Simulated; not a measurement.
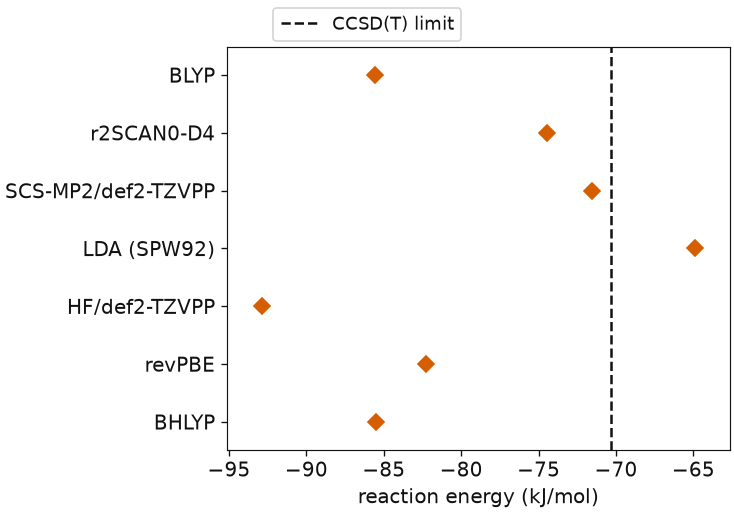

Electronic reaction energy of C₄H₁₁N (CCCNC) + H₂ ([H][H]) → C₃H₉N (CCNC) + CH₄ (C) (SMILES in brackets) at several levels (functionals in def2-TZVPP unless a basis is named), isolated molecules at PBE0-D4 triple-zeta geometries, minima by their frequencies, no zero-point or thermal terms. The line is frozen-core CCSD(T) at the basis limit (MP2 extrapolated from triple and quadruple zeta, plus CCSD(T) less MP2 in a smaller set). No dispersion term is added to BLYP, revPBE and BHLYP. The distance of SCS-MP2/def2-TZVPP to the limit includes basis error.

> Which level comes closest to the line (CCSD(T) limit), and which misses most?

Closest SCS-MP2/def2-TZVPP (−71.6 kJ/mol), against −70.3 kJ/mol; farthest HF/def2-TZVPP (−92.9 kJ/mol).

> What do zero-point energy and temperature add?

Zero-point change 15.5 kJ/mol; at 298.15 K and 1 bar the CCSD(T) limit plus thermal terms gives an enthalpy of reaction of −56.7 and a free energy of −63.6 kJ/mol (harmonic PBE0-D4 modes, ideal gas).

Caveats: one conformer of each flexible molecule.
